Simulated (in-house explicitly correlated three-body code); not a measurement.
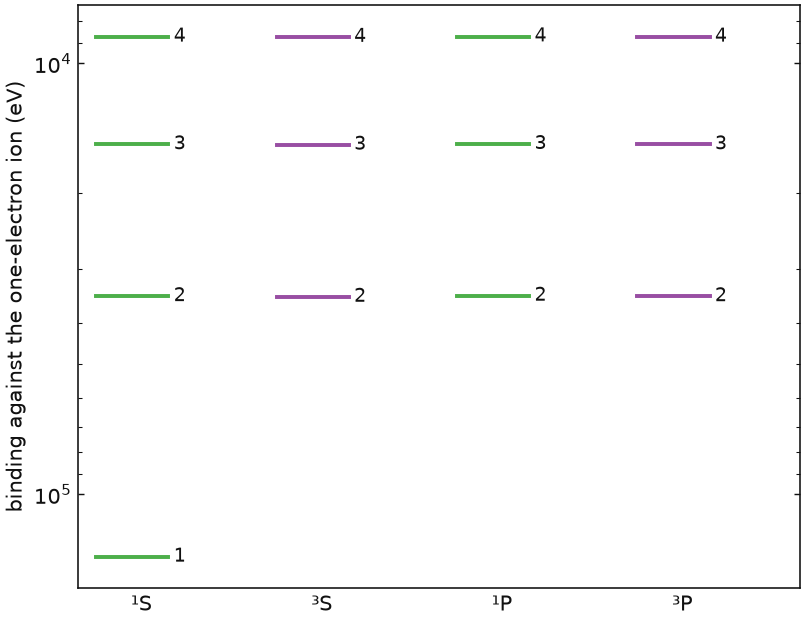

Two electrons around a point charge Z = 102 (No¹⁰⁰⁺). Computed variationally in 260 exponentially correlated functions with an in-house code, non-relativistic, converged to about 10⁻⁸ of the energy. The plot shows the bound S and P states that converged, by term and principal number n, on a logarithmic scale of binding.

Describe the level scheme.

Answer. The ground state is bound by 139.8 keV. The n = 2 states drawn run, from the deepest, 2 ³S (34.87 keV), 2 ³P (34.76 keV), 2 ¹S (34.75 keV), 2 ¹P (34.67 keV). Exchange puts 2 ³S below 2 ¹S by 120.0 eV and 2 ³P below 2 ¹P by 92.5 eV. Quantum defects n − (Z − 1)/√(2 E(binding)): 2 ³S 0.005, 2 ³P 0.002, 2 ¹S 0.001, 2 ¹P −0.001.

The calculation behind this needed 72 s (wall time) on one thread of Arm Neoverse N1. The host was shared, so the time is rough.
